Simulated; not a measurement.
# MgCd$_{2}$S$_{3}$: what the fields show

```
CELL_PARAMETERS angstrom
4.14256 0.00000 0.00000
0.00000 4.14256 0.00000
0.00000 0.00000 17.48260
ATOMIC_POSITIONS crystal
Mg 0.00000 0.00000 0.00000
Mg 0.50000 0.50000 0.50000
Cd 0.00000 0.00000 0.33612
Cd 0.50000 0.50000 0.83612
Cd 0.50000 0.50000 0.16388
Cd 0.00000 0.00000 0.66388
S 0.50000 0.00000 0.25000
S 0.00000 0.50000 0.75000
S 0.00000 0.50000 0.07749
S 0.50000 0.00000 0.57749
S 0.00000 0.50000 0.42251
S 0.50000 0.00000 0.92251
```

Space group I-4m2; a structure generated by program, which may or may not match a known phase.

Computed with an electronic-structure code, DFT PBE, scalar-relativistic, plane waves, PAW.

In a PAW calculation such maps are meaningful between the atoms, not at the nuclei.

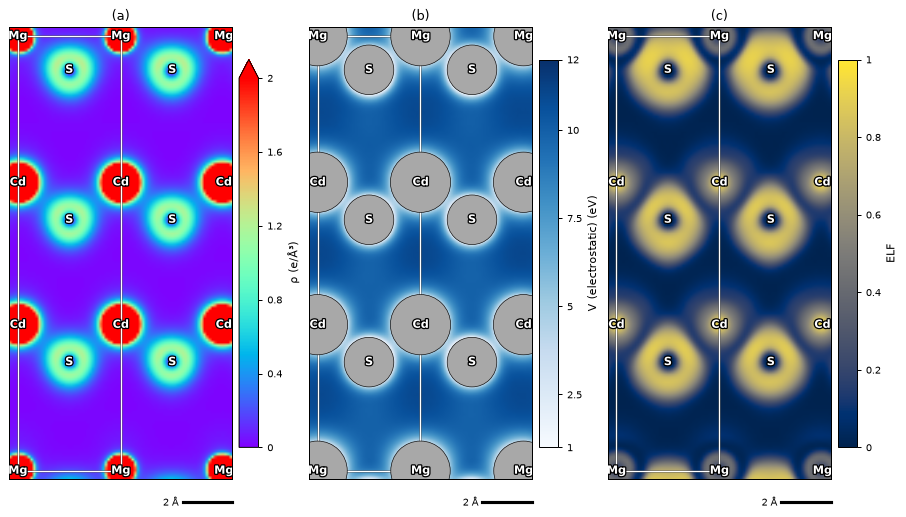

Figure 1. (a) valence pseudo-density; (b) electrostatic potential (local pseudopotential plus Hartree) felt by an electron; (c) electron localisation function on the (010) plane of the conventional cell. Grey discs cover the atomic cores in the potential map.

> Describe what can be read from this map.

Atoms in the plane: Mg, Cd and S. Mg–S (2.47 Å): the density is about 0.36 e/Å³ at the midpoint; the ELF peaks at about 0.90 in the valence shell of S, 0.9 Å from its nucleus, and falls to about 0.05 next to Mg: an ionic contact with no shared pair. Cd–S (2.56 Å): the density is about 0.4 e/Å³ at the midpoint; the ELF peaks at about 0.90 in the valence shell of S, 0.8 Å from its nucleus, and is about 0.30 at the midpoint. Between the atoms the lowest density in this plane is 0.01 e/Å³. The features right at Cd lie inside the PAW spheres, where the map follows smoothed inner orbitals and isn't to be read closely. Outside the cores the potential energy rises away from the atoms and is highest about 2.4 Å from the nearest atoms; its zero is arbitrary.

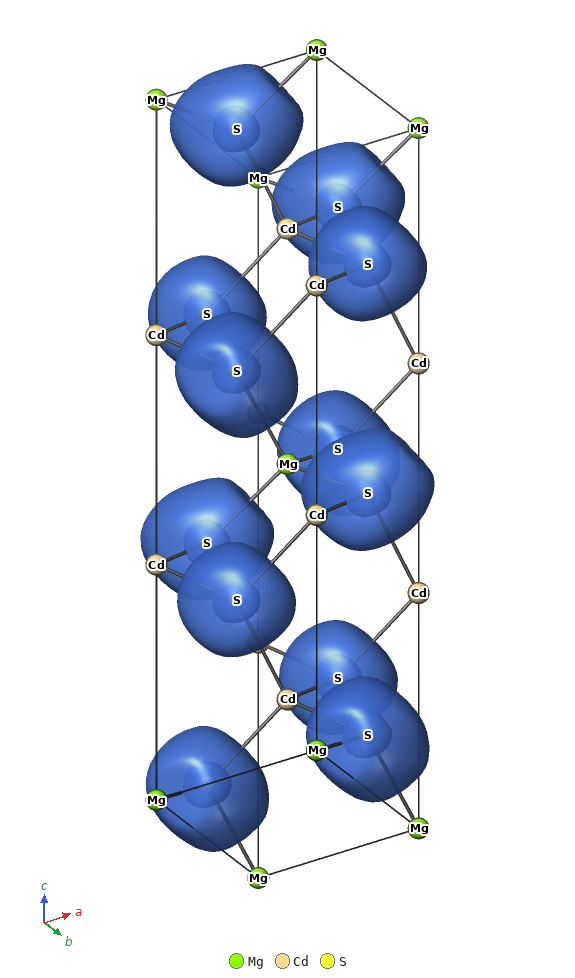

Figure 2. Isosurface of the ELF at 0.65 (blue), seen at an oblique angle. Core shells and regions of very low density are left out. Sticks mark near contacts.

> What do the ELF domains correspond to?

The ELF exceeds this value in six regions wrapped around S (the valence shell of each), counted in one cell of 12 atoms. Any copies at cell faces, edges or corners count once.

> Does the calculation make it a metal, or give it a gap?

It is gapped, with a Kohn–Sham gap of 1.7 eV on the k-point mesh, an upper bound to the gap of this method.

Time and hardware: a run of the PBE cell relaxation behind this (6 atoms in its input) took 3.4 min on one thread of Intel Xeon Platinum 8259CL (Skylake/Cascade Lake), with a peak memory of 0.77 GiB. Command: `dft run input.yaml --threads 1 --pin off --max-ram 2560MiB --backend cpu --events-out ev --progress --plain --runs-dir out`. The host was shared, so the time is rough. The program was a development build.
